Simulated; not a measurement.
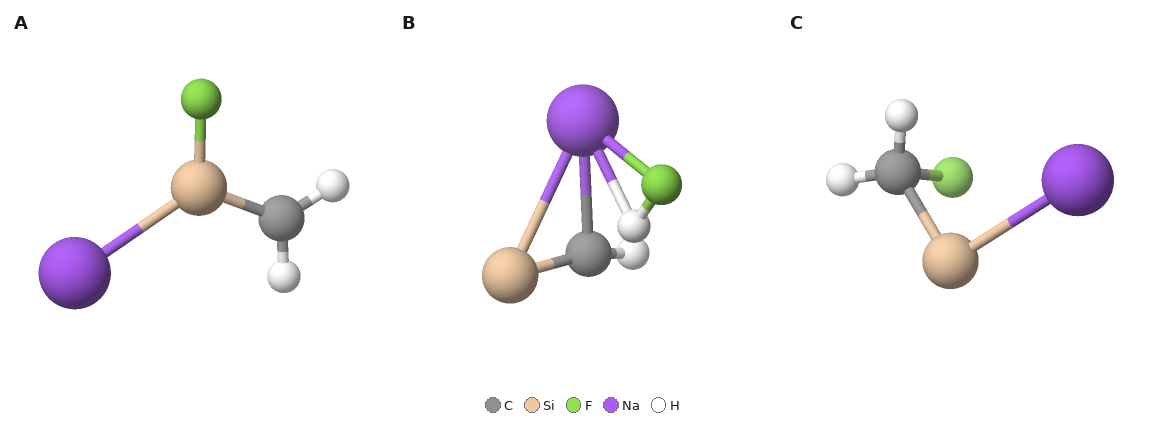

3 stationary structures of one formula. Geometries: PBE-D4/def2-SVP. Electronic energies: PBE-D4/def2-SVP, without zero-point energy. No frequency run is at hand to confirm each as a minimum.

> Rank them by energy, lowest first.

A is lowest (Cs); B lies 30.3 kcal/mol above it (C1), C lies 63.3 kcal/mol above it (C1).

Time and hardware: 3 timed runs behind this (inputs of 6 atoms) took 13 to 55 s of wall time each, on 2 threads of Arm Neoverse V1. The hosts were shared with other jobs. The program was a development build.
